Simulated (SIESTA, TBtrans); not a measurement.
# Green-function transport: 5 atomic layers of ZnSe(001), Se-terminated, between Al(100) leads (relaxed at zero bias, lead layers held), first of a series, part 3 of 4

How does the conductance change along a series of junctions, the first being 5 atomic layers of ZnSe(001), Se-terminated, between Al(100) leads (relaxed at zero bias, lead layers held)? The current runs along the third cell vector; the first and last atoms are layers of the leads.

SIESTA 5.4.2 and TBtrans 5.4.2; PBE, numerical atomic orbitals (DZP), PseudoDojo norm-conserving files converted to PSML; Green functions with half-infinite leads (the session's first sound run).

So far. Step 3 (One principal layer of the lead): SIESTA lists orbital radii in bohr. The longest on the lead's atoms, 7.97 bohr, is 4.22 Å, so two such orbitals overlap up to 8.43 Å; the nearest atoms of layers two apart are 10.30 Å apart. The projectors of the pseudopotentials let the Hamiltonian reach a little farther than the overlap. Step 4 (The junction at zero bias, 31 atoms, case layers 5): This run is periodic; the leads' self-energies come in only at the next step.

**5. Transmission at zero bias, 31 atoms, case layers 5**

This step: PBE, numerical atomic orbitals (DZP), PseudoDojo norm-conserving files converted to PSML; Hamiltonian of the periodic cell between leads' self-energies (TBtrans 5.4.2).

T(E) comes from the Green function of the saved Hamiltonian with both leads attached, energy by energy.

The input, TBT.fdf:

```
TS.Voltage 0 eV
TBT.HS DEV.TSHS
%block TBT.k
  12 0 0 0.0
  0 12 0 0.0
  0 0 1 0.0
%endblock TBT.k
%block TBT.Contour.line
  from -1.02 eV to 1.02 eV
  delta 0.04 eV
  method mid-rule
%endblock TBT.Contour.line
TBT.T.Bulk true
TBT.DOS.Gf true
TBT.T.Eig 0
TBT.Elecs.Eta 0.0001 eV
%include DEV.fdf
```

Command:

```
$ OMP_NUM_THREADS=1 mpirun -n 8 tbtrans TBT.fdf > s0.tbt0.out
```

Output:

```text
[set-up: chosen lines alone; mixer, timer, moment and ruler lines and repeats of a warning are left out throughout]
                           *  WELCOME TO TBtrans  *
reinit: Reading from file TBT.fdf
reinit: System Label: DEV
tbt: Number of transport k-points = 74
tbt: Electronic temperature (reference)             =  300.0000 K
tbt: No applied bias
tbt:           >> Electrodes <<
tbt: >> Left
tbt:   Chemical shift                               =    0.000000 eV
tbt:   Electronic temperature                       =  300.000000 K
tbt:   Electrode self-energy imaginary Eta          =  0.1000E-03 eV
tbt: >> Right
tbt:   Chemical shift                               =    0.000000 eV
tbt:   Electronic temperature                       =  300.000000 K
tbt:   Electrode self-energy imaginary Eta          =  0.1000E-03 eV
ts:              >> TBtrans contour <<
 Left principal cell is perfect!
 Right principal cell is perfect!
Region (15): [A]-device
  [ 9 -- 23 ]
  [ 1 -- 8 ]
  [ 9 -- 14 ]
  [ 24 -- 31 ]
  [ 17 -- 23 ]
Region (3): [TRI] device region
tbt: [memory] sum of electrode and sparse: 21.816 MB
tbt: Estimated file size of DEV.TBT.nc: 6.242 MB
[...]
Currents (ensure entire Fermi function window):
Left -> Right, V [V] / I [A]:  0.00000     V /  0.00000     A
Left -> Right, V [V] / P [W]:  0.00000     V /  0.00000     W
```

Run time: 2 min. Hardware: 8 MPI ranks of Arm Neoverse N1, shared host; peak memory 0.49 GiB.

Numbers from this step:

| Quantity | Value |
| --- | --- |
| transmission at the Fermi level | 0.1880 |
| open channels of the lead | 3.173 |
| conductance | 0.1782 G₀ |
| conductance per area | 8.46e13 S/m² |

One spin. The transmission by energy, zero at the Fermi level:

| energy (eV) | transmission |
| --- | --- |
| -1.000 | 0.116 |
| -0.880 | 0.113 |
| -0.760 | 0.100 |
| -0.640 | 0.140 |
| -0.520 | 0.137 |
| -0.400 | 0.155 |
| -0.280 | 0.150 |
| -0.160 | 0.153 |
| -0.080 | 0.217 |
| -0.040 | 0.211 |
| 0.000 | 0.188 |
| 0.040 | 0.140 |
| 0.160 | 0.122 |
| 0.280 | 0.182 |
| 0.320 | 0.187 |
| 0.400 | 0.180 |
| 0.520 | 0.141 |
| 0.640 | 0.210 |
| 0.760 | 0.213 |
| 0.800 | 0.243 |
| 0.880 | 0.223 |
| 1.000 | 0.251 |

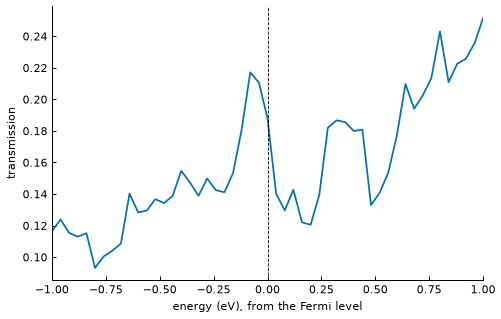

Transmission, plotted against energy.

At the mean Fermi level; k in fractions of b1, b2. Transmission by k, the first 40 of 74 rows:

| k1 | k2 | weight | t |
| --- | --- | --- | --- |
| -0.4167 | 0 | 0.01389 | 0.4208 |
| -0.3333 | 0 | 0.01389 | 0.2419 |
| -0.25 | 0 | 0.01389 | 0.2057 |
| -0.1667 | 0 | 0.01389 | 0.2841 |
| -0.08333 | 0 | 0.01389 | 0.2856 |
| 0 | 0 | 0.006944 | 0.2822 |
| 0.5 | 0 | 0.006944 | 6.20e-5 |
| -0.4167 | 0.08333 | 0.01389 | 0.3701 |
| -0.3333 | 0.08333 | 0.01389 | 0.1625 |
| -0.25 | 0.08333 | 0.01389 | 0.06004 |
| -0.1667 | 0.08333 | 0.01389 | 0.7547 |
| -0.08333 | 0.08333 | 0.01389 | 0.2901 |
| 0 | 0.08333 | 0.01389 | 0.2498 |
| 0.08333 | 0.08333 | 0.01389 | 0.2901 |
| 0.1667 | 0.08333 | 0.01389 | 0.7547 |
| 0.25 | 0.08333 | 0.01389 | 0.06004 |
| 0.3333 | 0.08333 | 0.01389 | 0.1625 |
| 0.4167 | 0.08333 | 0.01389 | 0.3701 |
| 0.5 | 0.08333 | 0.01389 | 4.10e-4 |
| -0.4167 | 0.1667 | 0.01389 | 0.1191 |
| -0.3333 | 0.1667 | 0.01389 | 0.1103 |
| -0.25 | 0.1667 | 0.01389 | 0.08169 |
| -0.1667 | 0.1667 | 0.01389 | 0.06889 |
| -0.08333 | 0.1667 | 0.01389 | 0.7827 |
| 0 | 0.1667 | 0.01389 | 0.2626 |
| 0.08333 | 0.1667 | 0.01389 | 0.7827 |
| 0.1667 | 0.1667 | 0.01389 | 0.06889 |
| 0.25 | 0.1667 | 0.01389 | 0.08169 |
| 0.3333 | 0.1667 | 0.01389 | 0.1103 |
| 0.4167 | 0.1667 | 0.01389 | 0.1191 |
| 0.5 | 0.1667 | 0.01389 | 0.00899 |
| -0.4167 | 0.25 | 0.01389 | 0.05089 |
| -0.3333 | 0.25 | 0.01389 | 0.4358 |
| -0.25 | 0.25 | 0.01389 | 0.06425 |
| -0.1667 | 0.25 | 0.01389 | 0.07912 |
| -0.08333 | 0.25 | 0.01389 | 0.1113 |
| 0 | 0.25 | 0.01389 | 0.2156 |
| 0.08333 | 0.25 | 0.01389 | 0.1113 |
| 0.1667 | 0.25 | 0.01389 | 0.07912 |
| 0.25 | 0.25 | 0.01389 | 0.06425 |

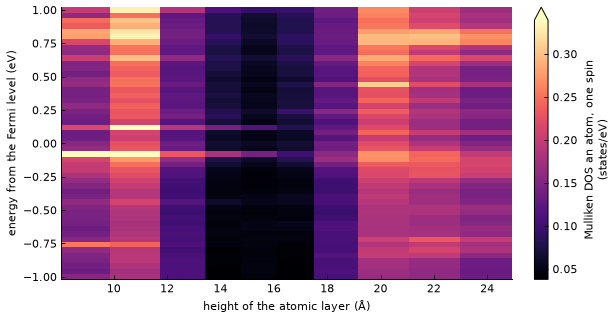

Mulliken DOS an atom, one spin over height of the atomic layer and energy from the Fermi level.

One spin. Open channels of the lead against energy, zero at the Fermi level:

| energy (eV) | open channels of the lead |
| --- | --- |
| -1.000 | 3.09 |
| -0.920 | 3.14 |
| -0.800 | 3.09 |
| -0.720 | 3.03 |
| -0.600 | 3.06 |
| -0.520 | 3.01 |
| -0.400 | 3.06 |
| -0.320 | 3.14 |
| -0.200 | 3.26 |
| -0.120 | 3.26 |
| 0.000 | 3.17 |
| 0.120 | 3.17 |
| 0.200 | 3.13 |
| 0.320 | 3.35 |
| 0.400 | 3.35 |
| 0.480 | 3.33 |
| 0.600 | 3.66 |
| 0.720 | 3.66 |
| 0.800 | 3.60 |
| 0.880 | 3.55 |
| 1.000 | 3.66 |

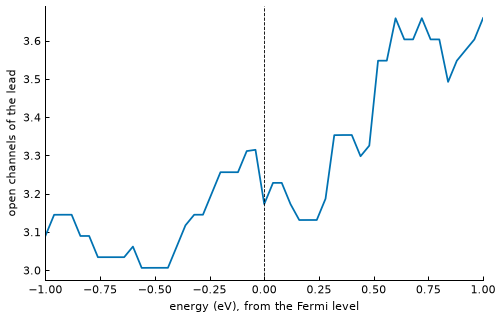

Open channels of the lead, plotted against energy.

One spin; device region. Density of states, device against energy, zero at the Fermi level; read off at these points:

| energy (eV) | density of states, device (states/eV) |
| --- | --- |
| -1.000 | 1.93 |
| -0.880 | 1.97 |
| -0.760 | 2.46 |
| -0.640 | 2.04 |
| -0.520 | 2.04 |
| -0.400 | 2.05 |
| -0.280 | 2.21 |
| -0.160 | 2.72 |
| -0.080 | 3.89 |
| -0.040 | 2.42 |
| 0.000 | 2.33 |
| 0.040 | 2.09 |
| 0.120 | 2.91 |
| 0.160 | 2.13 |
| 0.280 | 2.26 |
| 0.400 | 2.24 |
| 0.440 | 2.73 |
| 0.520 | 2.31 |
| 0.640 | 3.04 |
| 0.760 | 3.20 |
| 0.800 | 3.47 |
| 0.880 | 2.85 |
| 1.000 | 2.96 |

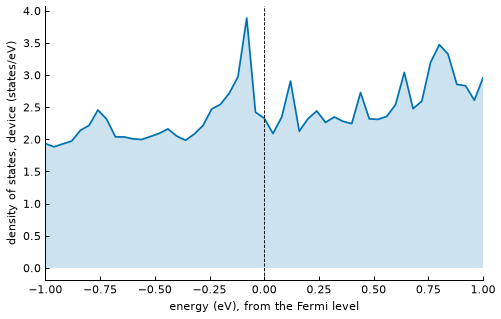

Density of states, device, plotted against energy.

The conductance is 0.178 G0. By hand: With G0 = 2e²/h = 77.48 µS, G = 0.178 × 77.48 µS = 13.8 µS, a resistance of 72.4 kΩ a cell. Per area that is a resistance of 0.0118 Ω µm², or 11.2 fΩ m² once the contact resistance of the lead's 3.234 channels (thermal mean) is taken off.

**6. The junction at zero bias, 35 atoms, case layers 9**

This step: PBE, numerical atomic orbitals (DZP), PseudoDojo norm-conserving files converted to PSML; periodic run of the junction (SIESTA 5.4.2).

System of this step: 9 atomic layers of ZnSe(001), Se-terminated, between Al(100) leads as built, then relaxed. The cell holds 35 atoms: 26 Al, 5 Se and 4 Zn. Cell: a = 4.040 Å, b = 4.040 Å, c = 38.680 Å, α = 90.0°, β = 90.0°, γ = 90.0°. Regions: left electrode layer, 8 atoms (8 Al); scattering region, 19 atoms (10 Al, 5 Se and 4 Zn); right electrode layer, 8 atoms (8 Al). The structure's axis is c.

Changed here: layers 9.

The input, DEV.fdf:

```
SystemLabel DEV
NumberOfAtoms 35
NumberOfSpecies 3
%block ChemicalSpeciesLabel
  1 13 Al
  2 34 Se
  3 30 Zn
%endblock ChemicalSpeciesLabel
LatticeConstant 1.0 Ang
%block LatticeVectors
  4.040000 0.000000 0.000000
  0.000000 4.040000 0.000000
  0.000000 0.000000 38.679677
%endblock LatticeVectors
AtomicCoordinatesFormat Ang
%block AtomicCoordinatesAndAtomicSpecies
  0.000000 0.000000 1.010000 1
  2.020000 2.020000 1.010000 1
  2.020000 0.000000 3.030000 1
  0.000000 2.020000 3.030000 1
  0.000000 0.000000 5.050000 1
  2.020000 2.020000 5.050000 1
  2.020000 0.000000 7.070000 1
  0.000000 2.020000 7.070000 1
  0.000000 0.000000 8.936206 1
  2.020000 2.020000 9.006179 1
  2.020000 -0.000000 10.754572 1
  -0.000000 2.020000 10.907935 1
  0.000000 0.000000 12.765405 2
  2.020000 -0.000000 14.219784 3
  2.020000 2.020000 15.591044 2
  0.000000 2.020000 16.966042 3
  -0.000001 -0.000000 18.319155 2
  2.019999 0.000001 19.675049 3
  2.020000 2.020001 21.047330 2
  0.000000 2.020000 22.427480 3
  -0.000000 -0.000000 23.888140 2
  2.020000 0.000000 25.762378 1
  0.000000 2.020000 25.922115 1
  -0.000000 -0.000000 27.766971 1
  2.020000 2.020000 27.690388 1
  2.020000 -0.000000 29.694415 1
  -0.000000 2.020000 29.690191 1
  0.000000 0.000000 31.609677 1
  2.020000 2.020000 31.609677 1
  2.020000 0.000000 33.629677 1
  0.000000 2.020000 33.629677 1
  0.000000 0.000000 35.649677 1
  2.020000 2.020000 35.649677 1
  2.020000 0.000000 37.669677 1
  0.000000 2.020000 37.669677 1
%endblock AtomicCoordinatesAndAtomicSpecies
XC.Functional GGA
XC.Authors PBE
PAO.BasisSize DZP
PAO.EnergyShift 0.01 Ry
PAO.SplitNorm 0.15
Mesh.Cutoff 300 Ry
ElectronicTemperature 300 K
Spin non-polarized
MaxSCFIterations 200
SCF.MustConverge true
SCF.DM.Tolerance 0.0001
SCF.H.Tolerance 0.001 eV
SCF.Mixer.Method Pulay
SCF.Mixer.Weight 0.05
SCF.Mixer.History 10
WriteMullikenPop 1
%block kgrid.MonkhorstPack
  6 0 0 0.0
  0 6 0 0.0
  0 0 2 0.0
%endblock kgrid.MonkhorstPack
%block TS.Elecs
  Left
  Right
%endblock TS.Elecs
%block TS.Elec.Left
  HS ELEC.TSHS
  DM-init bulk
  chemical-potential Left
  semi-inf-direction -A3
  electrode-position 1
  bulk true
  Eta 0.0001 eV
  Out-of-core true
  tbt.Out-of-core false
%endblock TS.Elec.Left
%block TS.Elec.Right
  HS ELEC.TSHS
  DM-init bulk
  chemical-potential Right
  semi-inf-direction +A3
  electrode-position end -1
  bulk true
  Eta 0.0001 eV
  Out-of-core true
  tbt.Out-of-core false
%endblock TS.Elec.Right
%block TS.ChemPots
  Left
  Right
%endblock TS.ChemPots
%block TS.ChemPot.Left
  mu V/2
  contour.eq
    begin
      C-Left
      T-Left
    end
%endblock TS.ChemPot.Left
%block TS.Contour.C-Left
  part circle
  from -150.0 eV + V/2 to -10 kT + V/2
  points 40
  method g-legendre
%endblock TS.Contour.C-Left
%block TS.Contour.T-Left
  part tail
  from prev to inf
  points 10
  method g-fermi
%endblock TS.Contour.T-Left
%block TS.ChemPot.Right
  mu -V/2
  contour.eq
    begin
      C-Right
      T-Right
    end
%endblock TS.ChemPot.Right
%block TS.Contour.C-Right
  part circle
  from -150.0 eV - V/2 to -10 kT - V/2
  points 40
  method g-legendre
%endblock TS.Contour.C-Right
%block TS.Contour.T-Right
  part tail
  from prev to inf
  points 10
  method g-fermi
%endblock TS.Contour.T-Right
TS.Elecs.Neglect.Principal true
TS.Contours.Eq.Pole 2.5 eV
%block TS.Contours.nEq
  neq
%endblock TS.Contours.nEq
%block TS.Contour.nEq.neq
  part line
  from -|V|/2 - 5 kT to |V|/2 + 5 kT
  delta 0.02 eV
  method mid-rule
%endblock TS.Contour.nEq.neq
Diag.ParallelOverK true
SaveElectrostaticPotential true
DM.UseSaveDM true
SolutionMethod diagon
TS.HS.Save true
```

Command:

```
$ OMP_NUM_THREADS=1 mpirun -n 8 siesta DEV.fdf > s1.scf0.out
```

Output:

```text
[...]
initatomlists: Number of atoms, orbitals, and projectors:     35   504   630
siesta: k-grid: Number of k-points = 46
Attempting to read DM from file... Failed...
InitMesh: MESH = 48 x 48 x 432 = 995328
[...]
iscf     Eharris(eV)        E_KS(eV)     FreeEng(eV)     dDmax    Ef(eV) dHmax(eV)
[...]
scf:   79   -40873.624601   -40873.624600   -40873.653550  0.000072 -3.639206  0.003177
   scf:   80   -40873.624601   -40873.624600   -40873.653550  0.000055 -3.639149  0.002461
   scf:   81   -40873.624602   -40873.624601   -40873.653551  0.000103 -3.639278  0.001170
   scf:   82   -40873.624602   -40873.624602   -40873.653552  0.000039 -3.639272  0.000914
[...]
SCF Convergence by DM+H criterion
max |DM_out - DM_in|         :     0.0000393884
max |H_out - H_in|      (eV) :     0.0009143311
SCF cycle converged after 82 iterations
siesta:         Total =  -40873.624602
siesta:         Fermi =      -3.639272
Job completed
```

Wall time 14 min (8 MPI ranks); peak memory 3 GiB.

This step gave:

| Property | Result |
| --- | --- |
| free energy | -40873.6536 eV |
| Fermi energy | -3.639 eV |
| orbitals | 504 |
| lead step | -0.06322 eV |

Counted from each run's Fermi level, the end layer's on-site energies lie 0.063 eV from those of the bulk electrode, a step that scatters a little. The largest force on an atom between the electrode layers is 0.50 eV/Å.

**7. T(E) at 0 V, 35 atoms, case layers 9**

This step: PBE, numerical atomic orbitals (DZP), PseudoDojo norm-conserving files converted to PSML; Hamiltonian of the periodic cell between leads' self-energies (TBtrans 5.4.2).

TBT.fdf is that of step 5.

Command:

```
$ OMP_NUM_THREADS=1 mpirun -n 8 tbtrans TBT.fdf > s1.tbt0.out
```

Output:

```text
[set-up: chosen lines alone; mixer, timer, moment and ruler lines and repeats of a warning are left out throughout]
                           *  WELCOME TO TBtrans  *
reinit: Reading from file TBT.fdf
reinit: System Label: DEV
tbt: Number of transport k-points = 74
tbt: Electronic temperature (reference)             =  300.0000 K
tbt: No applied bias
tbt:           >> Electrodes <<
tbt: >> Left
tbt:   Chemical shift                               =    0.000000 eV
tbt:   Electronic temperature                       =  300.000000 K
[...]
tbt:   Electronic temperature                       =  300.000000 K
tbt:   Electrode self-energy imaginary Eta          =  0.1000E-03 eV
ts:              >> TBtrans contour <<
 Left principal cell is perfect!
 Right principal cell is perfect!
Region (19): [A]-device
  [ 9 -- 27 ]
  [ 1 -- 8 ]
  [ 9 -- 14 ]
  [ 28 -- 35 ]
  [ 21 -- 27 ]
Region (4): [TRI] device region
tbt: [memory] sum of electrode and sparse: 22.425 MB
tbt: Estimated file size of DEV.TBT.nc: 7.308 MB
[...]
Currents (ensure entire Fermi function window):
Left -> Right, V [V] / I [A]:  0.00000     V /  0.00000     A
Left -> Right, V [V] / P [W]:  0.00000     V /  0.00000     W
```

It took 2.1 min on 8 MPI ranks; peak memory 0.51 GiB.

One spin. Table of transmission by energy, zero at the Fermi level:

| energy (eV) | transmission |
| --- | --- |
| -1.000 | 0.0110 |
| -0.840 | 0.00832 |
| -0.680 | 0.00721 |
| -0.520 | 0.00937 |
| -0.400 | 0.0227 |
| -0.360 | 0.0329 |
| -0.240 | 0.0117 |
| -0.080 | 0.0254 |
| 0.000 | 0.00935 |
| 0.080 | 0.00826 |
| 0.240 | 0.0324 |
| 0.400 | 0.0138 |
| 0.520 | 0.0241 |
| 0.680 | 0.0334 |
| 0.760 | 0.0401 |
| 0.840 | 0.0287 |
| 0.960 | 0.0649 |
| 1.000 | 0.0617 |

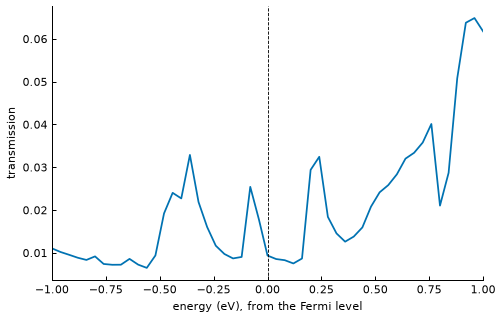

Transmission against energy.

The conductance is 0.0119 G0, 0.067 times that of the case layers 5. That is a thermal mean; T at the Fermi level itself gives 0.00935 G0. Per area that is a resistance of 0.176 Ω µm².

**8. T(E) at 0 V, 39 atoms, case layers 13**

System of this step: 13 atomic layers of ZnSe(001), Se-terminated, between Al(100) leads as built, then relaxed. The cell holds 39 atoms: 26 Al, 7 Se and 6 Zn. Cell: a = 4.040 Å, b = 4.040 Å, c = 44.444 Å, α = 90.0°, β = 90.0°, γ = 90.0°. Regions: left electrode layer, 8 atoms (8 Al); scattering region, 23 atoms (10 Al, 7 Se and 6 Zn); right electrode layer, 8 atoms (8 Al). The structure's axis is c.

Changed here: layers 13. The self-consistent run for this step, of the same form as before, is left out; it ended after 55 cycles.

TBT.fdf is that of step 7.

Command:

```
$ OMP_NUM_THREADS=1 mpirun -n 8 tbtrans TBT.fdf > s2.tbt0.out
```

Output:

```text
[set-up: chosen lines alone; mixer, timer, moment and ruler lines and repeats of a warning are left out throughout]
                           *  WELCOME TO TBtrans  *
reinit: Reading from file TBT.fdf
reinit: System Label: DEV
tbt: Number of transport k-points = 74
tbt: Electronic temperature (reference)             =  300.0000 K
tbt: No applied bias
tbt:           >> Electrodes <<
tbt: >> Left
tbt:   Chemical shift                               =    0.000000 eV
tbt:   Electronic temperature                       =  300.000000 K
[...]
tbt:   Electronic temperature                       =  300.000000 K
tbt:   Electrode self-energy imaginary Eta          =  0.1000E-03 eV
ts:              >> TBtrans contour <<
 Left principal cell is perfect!
 Right principal cell is perfect!
Region (23): [A]-device
  [ 9 -- 31 ]
  [ 1 -- 8 ]
  [ 9 -- 14 ]
  [ 32 -- 39 ]
  [ 25 -- 31 ]
Region (5): [TRI] device region
tbt: [memory] sum of electrode and sparse: 23.081 MB
tbt: Estimated file size of DEV.TBT.nc: 8.373 MB
[...]
Currents (ensure entire Fermi function window):
Left -> Right, V [V] / I [A]:  0.00000     V /  0.00000     A
Left -> Right, V [V] / P [W]:  0.00000     V /  0.00000     W
```

Elapsed: 2.1 min, on 8 MPI ranks; peak memory 0.5 GiB.

One spin. The transmission by energy, zero at the Fermi level:

| energy (eV) | transmission |
| --- | --- |
| -1.000 | 0.00134 |
| -0.880 | 0.00109 |
| -0.760 | 9.6e-4 |
| -0.640 | 6.8e-4 |
| -0.520 | 0.00131 |
| -0.440 | 0.00650 |
| -0.400 | 0.00528 |
| -0.280 | 0.00234 |
| -0.160 | 0.00184 |
| -0.040 | 0.00306 |
| 0.000 | 0.00321 |
| 0.040 | 0.00404 |
| 0.120 | 0.00702 |
| 0.160 | 0.00203 |
| 0.200 | 0.0140 |
| 0.280 | 0.00474 |
| 0.400 | 0.0141 |
| 0.520 | 0.0222 |
| 0.600 | 0.0312 |
| 0.640 | 0.0297 |
| 0.760 | 0.0110 |
| 0.880 | 0.0486 |
| 1.000 | 0.0492 |

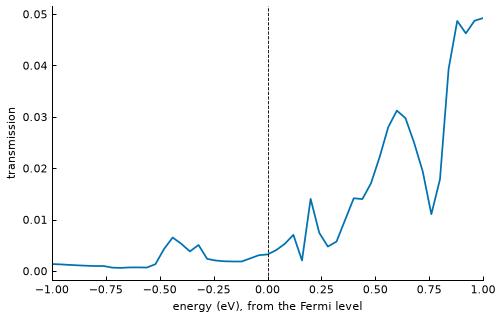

Transmission against energy.

The conductance is 0.00348 G0, 0.020 times that of the case layers 5. The thermopower is negative, since T(E) rises through the Fermi level. A single transverse k-point gives 68 % of T at the Fermi level, so the value hangs on the mesh. Per area that is a resistance of 0.605 Ω µm².

**9. T(E) at 0 V, 43 atoms, case layers 17**

System of this step: 17 atomic layers of ZnSe(001), Se-terminated, between Al(100) leads as built, then relaxed. The cell holds 43 atoms: 26 Al, 9 Se and 8 Zn. Its edges and angles: a = 4.040 Å, b = 4.040 Å, c = 50.208 Å, α = 90.0°, β = 90.0°, γ = 90.0°. Regions: left electrode layer, 8 atoms (8 Al); scattering region, 27 atoms (10 Al, 9 Se and 8 Zn); right electrode layer, 8 atoms (8 Al). The structure's axis is c.

Changed here: layers 17. The self-consistent run for this step, of the same form as before, is left out; it ended after 51 cycles.

TBT.fdf is that of step 8.

Command:

```
$ OMP_NUM_THREADS=1 mpirun -n 8 tbtrans TBT.fdf > s3.tbt0.out
```

Output:

```text
[set-up: chosen lines alone; mixer, timer, moment and ruler lines and repeats of a warning are left out throughout]
                           *  WELCOME TO TBtrans  *
reinit: Reading from file TBT.fdf
reinit: System Label: DEV
tbt: Number of transport k-points = 74
tbt: Electronic temperature (reference)             =  300.0000 K
tbt: No applied bias
tbt:           >> Electrodes <<
tbt: >> Left
tbt:   Chemical shift                               =    0.000000 eV
tbt:   Electronic temperature                       =  300.000000 K
[...]
tbt:   Electronic temperature                       =  300.000000 K
tbt:   Electrode self-energy imaginary Eta          =  0.1000E-03 eV
ts:              >> TBtrans contour <<
 Left principal cell is perfect!
 Right principal cell is perfect!
Region (27): [A]-device
  [ 9 -- 35 ]
  [ 1 -- 8 ]
  [ 9 -- 14 ]
  [ 36 -- 43 ]
  [ 29 -- 35 ]
Region (6): [TRI] device region
tbt: [memory] sum of electrode and sparse: 23.769 MB
tbt: Estimated file size of DEV.TBT.nc: 9.439 MB
[...]
Currents (ensure entire Fermi function window):
Left -> Right, V [V] / I [A]:  0.00000     V /  0.00000     A
Left -> Right, V [V] / P [W]:  0.00000     V /  0.00000     W
```

Wall time 2.1 min (8 MPI ranks); peak memory 0.52 GiB.

One spin. Table of transmission by energy, zero at the Fermi level:

| energy (eV) | transmission |
| --- | --- |
| -1.000 | 2.8e-4 |
| -0.880 | 2.1e-4 |
| -0.760 | 1.9e-4 |
| -0.640 | 1.7e-4 |
| -0.520 | 2.4e-4 |
| -0.400 | 9.7e-4 |
| -0.280 | 6.2e-4 |
| -0.160 | 9.2e-4 |
| -0.040 | 0.00268 |
| 0.000 | 0.00433 |
| 0.040 | 0.00658 |
| 0.080 | 0.00689 |
| 0.160 | 7.2e-4 |
| 0.280 | 0.00335 |
| 0.400 | 0.0142 |
| 0.480 | 0.0293 |
| 0.520 | 0.0254 |
| 0.640 | 0.0184 |
| 0.760 | 0.0242 |
| 0.800 | 0.0504 |
| 0.880 | 0.0243 |
| 1.000 | 0.0451 |

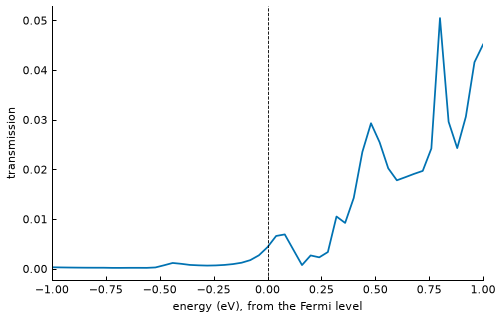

Transmission against energy.

The conductance is 0.00431 G0, 0.024 times that of the case layers 5. A single transverse k-point gives 95 % of T at the Fermi level, so the value hangs on the mesh. Per area that is a resistance of 0.489 Ω µm².

[end of part 3 of 4]

[Logs are printed without paths, hosts, clocks, repeated set-up lines and the standing remarks that a program may print on its own settings, such as how far it seeks lower states.]

[Hosts, paths, dates, database ids (printed as entryN), source tags and the programs' standing remarks are cut or masked in the printed files.]

[The hand estimate by Mott's formula is printed only where it lies within 25 % of the full integral.]
